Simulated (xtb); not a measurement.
# Energy and gradient calculation of C$_{2}$H$_{4}$BFOSi

C$_{2}$H$_{4}$BFOSi, SMILES B[SiH](F)OC#C, computed with GFN1-xTB (xtb 6.7.1).

The geometry was optimised with GFN2-xTB.

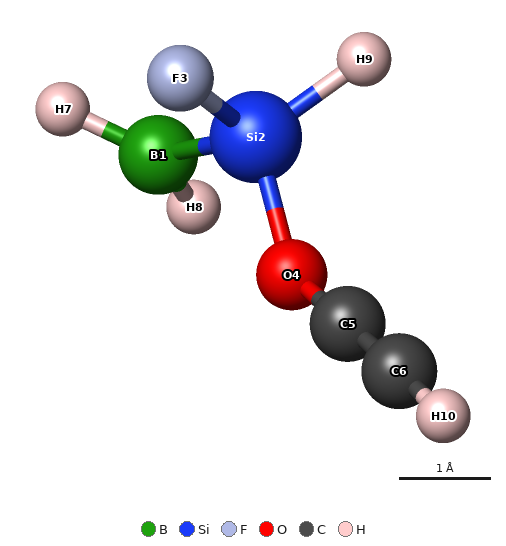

Fig. 1: The input geometry (ball-and-stick view, seen at a tilt; atoms are numbered from 1 in the order of the input).

Input file (geom.xyz):
```
10

B     -0.139900    -2.234280    -0.733860
Si     0.472500    -0.710280     0.310610
F      2.006900    -0.286180    -0.024940
O     -0.450790     0.559120    -0.150470
C     -0.501960     1.820420     0.101820
C     -0.564980     2.994200     0.324200
H      0.613240    -2.872770    -1.358780
H     -1.253740    -2.584970    -0.727510
H      0.550170    -0.759650     1.774620
H     -0.648450     4.023190     0.487200
```

File input.inp:
```
$chrg 0
$spin 0
$end
```

Run on 1 thread of Intel Xeon (Granite Rapids), 96 GiB of memory available, shared host.

Command:
```bash
xtb geom.xyz --json --gfn 1 -I input.inp --grad > geom.out
```

Output:
```
* xtb version 6.7.1
   ID    Z sym.   atoms
    1    5 B      1
    2   14 Si     2
    3    9 F      3
    4    8 O      4
    5    6 C      5, 6
    6    1 H      7-10

           -------------------------------------------------
          |                Calculation Setup                |
           -------------------------------------------------

          program call               : xtb geom.xyz --json --gfn 1 -I input.inp --grad
          coordinate file            : geom.xyz
          omp threads                :                     1

           -------------------------------------------------
          |                 G F N 1 - x T B                 |
           -------------------------------------------------

      * Hamiltonian:
        H0-scaling (s, p, d)           1.850000    2.250000    2.000000
        zeta-weighting                 0.000000
      * Dispersion:
        s8                             2.400000
        a1                             0.630000
        a2                             5.000000
        s9                             0.000000
      * Repulsion:
        kExp                           1.500000
        rExp                           1.000000
      * Coulomb:
        alpha                          2.000000
        third order                    atomic
        anisotropic                    false
      * Halogen bond correction:
        rad-scale                      1.300000
        damping                        0.440000

          ...................................................
          :                      SETUP                      :
          :.................................................:
          :  # basis functions                  38          :
          :  # atomic orbitals                  37          :
          :  # shells                           21          :
          :  # electrons                        32          :
          :  # halogen bonds                     0          :
          :  max. iterations                   250          :
          :  Hamiltonian                  GFN1-xTB          :
          :  restarted?                      false          :
          :  GBSA solvation                  false          :
          :  PC potential                    false          :
          :  electronic temp.          300.0000000     K    :
          :  accuracy                    1.0000000          :
          :  -> integral cutoff          0.2500000E+02      :
          :  -> integral neglect         0.1000000E-07      :
          :  -> SCF convergence          0.1000000E-05 Eh   :
          :  -> wf. convergence          0.2000000E-04 e    :
          :  Broyden damping             0.4000000          :
          :  net charge                          0          :
          :  unpaired electrons                  0          :
          ...................................................

 iter      E             dE          RMSdq      gap      omega  full diag
   1    -19.6903501 -0.196904E+02  0.923E+00    2.70       0.0  T
   2    -19.7296361 -0.392861E-01  0.532E+00    2.77       1.0  T
   3    -19.7215098  0.812636E-02  0.228E+00    2.57       1.0  T
   4    -19.7386498 -0.171400E-01  0.325E-01    2.56       1.0  T
   5    -19.7389775 -0.327698E-03  0.889E-02    2.65       1.0  T
   6    -19.7390417 -0.641542E-04  0.254E-02    2.64       1.2  T
   7    -19.7390450 -0.337684E-05  0.114E-02    2.63       2.8  T
   8    -19.7390455 -0.471198E-06  0.147E-03    2.63      21.5  T
   9    -19.7390455 -0.103585E-07  0.199E-04    2.63     158.8  T
  10    -19.7390455 -0.285603E-09  0.378E-05    2.63     836.0  T

   *** convergence criteria satisfied after 10 iterations ***

         #    Occupation            Energy/Eh            Energy/eV
      -------------------------------------------------------------
         1        2.0000           -0.8280363             -22.5320
       ...           ...                  ...                  ...
        10        2.0000           -0.5386541             -14.6575
        11        2.0000           -0.5314448             -14.4613
        12        2.0000           -0.5031626             -13.6918
        13        2.0000           -0.4745811             -12.9140
        14        2.0000           -0.4360321             -11.8650
        15        2.0000           -0.4318579             -11.7515
        16        2.0000           -0.4262431             -11.5987 (HOMO)
        17                         -0.3294716              -8.9654 (LUMO)
        18                         -0.1793493              -4.8803
        19                         -0.1621016              -4.4110
        20                         -0.1370216              -3.7285
        21                         -0.1100834              -2.9955
       ...                                ...                  ...
        37                          1.5748848              42.8548
      -------------------------------------------------------------
                  HL-Gap            0.0967715 Eh            2.6333 eV
             Fermi-level           -0.3778573 Eh          -10.2820 eV

 SCC (total)                   0 d,  0 h,  0 min,  0.007 sec
 SCC setup                      ...        0 min,  0.000 sec (  1.151%)
 Dispersion                     ...        0 min,  0.000 sec (  0.523%)
 classical contributions        ...        0 min,  0.000 sec (  0.227%)
 integral evaluation            ...        0 min,  0.002 sec ( 24.438%)
 iterations                     ...        0 min,  0.002 sec ( 28.147%)
 molecular gradient             ...        0 min,  0.003 sec ( 43.855%)
 printout                       ...        0 min,  0.000 sec (  1.565%)

         :::::::::::::::::::::::::::::::::::::::::::::::::::::
         ::                     SUMMARY                     ::
         :::::::::::::::::::::::::::::::::::::::::::::::::::::
         :: total energy             -19.509297556570 Eh    ::
         :: gradient norm              0.041280269509 Eh/a0 ::
         :: HOMO-LUMO gap              2.633286694051 eV    ::
         ::.................................................::
         :: SCC energy               -19.739045510285 Eh    ::
         :: -> electrostatic           0.037527967954 Eh    ::
         :: repulsion energy           0.232832124759 Eh    ::
         :: dispersion energy         -0.003084171044 Eh    ::
         :: halogen bond corr.         0.000000000000 Eh    ::
         :: add. restraining           0.000000000000 Eh    ::
         :: total charge              -0.000000000000 e     ::
         :::::::::::::::::::::::::::::::::::::::::::::::::::::

           -------------------------------------------------
          |                Property Printout                |
           -------------------------------------------------

    * Orbital Energies and Occupations

         #    Occupation            Energy/Eh            Energy/eV
      -------------------------------------------------------------
         1        2.0000           -0.8280363             -22.5320
       ...           ...                  ...                  ...
         4        2.0000           -0.6281416             -17.0926
         5        2.0000           -0.6090764             -16.5738
         6        2.0000           -0.6045573             -16.4508
         7        2.0000           -0.5812521             -15.8167
         8        2.0000           -0.5525416             -15.0354
         9        2.0000           -0.5455011             -14.8438
        10        2.0000           -0.5386541             -14.6575
        11        2.0000           -0.5314448             -14.4613
        12        2.0000           -0.5031626             -13.6918
        13        2.0000           -0.4745811             -12.9140
        14        2.0000           -0.4360321             -11.8650
        15        2.0000           -0.4318579             -11.7515
        16        2.0000           -0.4262431             -11.5987 (HOMO)
        17                         -0.3294716              -8.9654 (LUMO)
        18                         -0.1793493              -4.8803
        19                         -0.1621016              -4.4110
        20                         -0.1370216              -3.7285
        21                         -0.1100834              -2.9955
        22                         -0.0812983              -2.2122
        23                         -0.0774177              -2.1066
        24                         -0.0647314              -1.7614
        25                         -0.0547340              -1.4894
        26                         -0.0047773              -0.1300
        27                          0.0613239               1.6687
       ...                                ...                  ...
        37                          1.5748848              42.8548
      -------------------------------------------------------------
                  HL-Gap            0.0967715 Eh            2.6333 eV
             Fermi-level           -0.3778573 Eh          -10.2820 eV

  Mulliken/CM5 charges         n(s)   n(p)   n(d)
     1B     0.19405 -0.04779   1.037  1.769  0.000
     2Si    0.46702  0.37858   1.135  1.483  0.914
     3F    -0.25451 -0.23409   1.767  5.488  0.000
     4O    -0.34111 -0.37874   1.633  4.708  0.000
     5C     0.27128  0.30311   0.971  2.758  0.000
     6C    -0.22731 -0.27886   1.063  3.164  0.000
     7H    -0.06517  0.04515   1.065  0.000  0.000
     8H    -0.06846  0.04209   1.068  0.000  0.000
     9H    -0.05107  0.03881   1.051  0.000  0.000
    10H     0.07529  0.13175   0.925  0.000  0.000

Wiberg/Mayer (AO) data.
largest (>0.10) Wiberg bond orders for each atom

 ---------------------------------------------------------------------------
     #   Z sym  total        # sym  WBO       # sym  WBO       # sym  WBO
 ---------------------------------------------------------------------------
     1   5 B    2.974 --     2 Si   1.005     8 H    0.946     7 H    0.944
     2  14 Si   4.522 --     3 F    1.226     4 O    1.207     1 B    1.005
                             9 H    0.924
     3   9 F    1.284 --     2 Si   1.226
     4   8 O    2.468 --     2 Si   1.207     5 C    1.076     6 C    0.139
     5   6 C    3.897 --     6 C    2.782     4 O    1.076
     6   6 C    3.958 --     5 C    2.782    10 H    0.981     4 O    0.139
     7   1 H    0.997 --     1 B    0.944
     8   1 H    0.996 --     1 B    0.946
     9   1 H    0.995 --     2 Si   0.924
    10   1 H    0.990 --     6 C    0.981
 ---------------------------------------------------------------------------

Topologies differ in total number of bonds
Writing topology from bond orders to xtbtopo.mol

 dipole moment from electron density (au)
     X       Y       Z
  -0.4720  -0.6880   0.0371  total (Debye):    2.123

           -------------------------------------------------
          | TOTAL ENERGY              -19.509297556570 Eh   |
          | GRADIENT NORM               0.041280269509 Eh/α |
          | HOMO-LUMO GAP               2.633286694051 eV   |
           -------------------------------------------------

------------------------------------------------------------------------
------------------------------------------------------------------------
 total:
 *  cpu-time:     0 d,  0 h,  0 min,  0.012 sec
 * ratio c/w:     1.000 speedup
 SCF:
 *  cpu-time:     0 d,  0 h,  0 min,  0.007 sec
 * ratio c/w:     1.000 speedup
```

Standard error:
```
normal termination of xtb
```

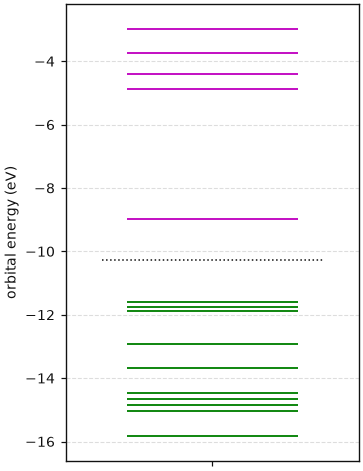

Fig. 2: Orbital energies near the frontier; the dotted line parts filled from empty levels, and levels within 0.02 eV of each other stand side by side. Highest filled −11.60 eV, lowest empty −8.97 eV, 2.63 eV apart.

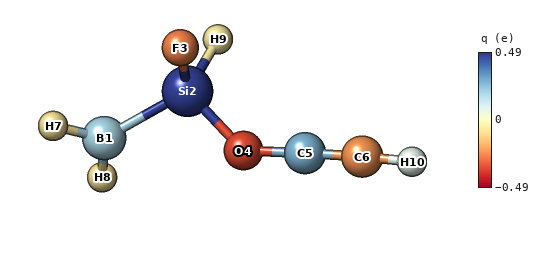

Fig. 3: Mulliken charges, as the colour of each atom (ball-and-stick view, seen at a tilt; atoms are numbered from 1 in the order of the input). By element: B +0.19, Si +0.47, F −0.25, O −0.34, C −0.23 to +0.27 and H −0.07 to +0.08 e.

Key numbers:

```csv
quantity,value
outcome,converged
electrons treated,32
total energy,−19.509298 hartree
dispersion energy,−0.003084 hartree
basis functions,38
largest force,1.295 eV/Å
HOMO,−11.60 eV
LUMO,−8.97 eV
dipole moment,2.12 D
peak memory,0.068 GiB
```
